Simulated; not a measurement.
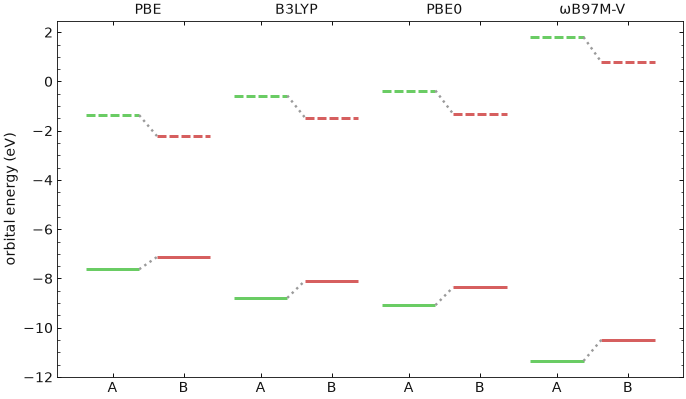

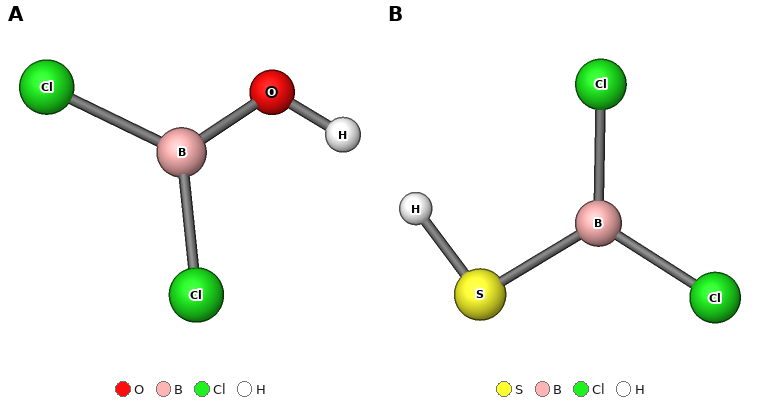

One change: A, BHOCl₂ (SMILES OB(Cl)Cl), becomes B, BHSCl₂ (SMILES SB(Cl)Cl). OH on B is replaced by SH. HOMO (solid) and LUMO (dashed) computed in def2-TZVPP at PBE0-D4/def2-TZVP geometries, both minima by their frequencies, gas phase. Empty levels above zero depend strongly on the basis.

> What does the change do to HOMO and LUMO?

PBE: the HOMO rises by 0.50 eV, the LUMO falls by 0.85 eV, and the separation goes from 6.26 to 4.91 eV. B3LYP: the HOMO rises by 0.71 eV, the LUMO falls by 0.90 eV, and the separation goes from 8.22 to 6.61 eV. PBE0: the HOMO rises by 0.73 eV, the LUMO falls by 0.95 eV, and the separation goes from 8.71 to 7.03 eV. ωB97M-V: the HOMO rises by 0.86 eV, the LUMO falls by 1.01 eV, and the separation goes from 13.15 to 11.28 eV.

> Do the functionals agree on the effect?

They agree on the direction for both levels; the HOMO shift lies between 0.50 and 0.86 eV and the LUMO shift between −1.01 and −0.85 eV, while the separations themselves differ by up to 6.9 eV between functionals.
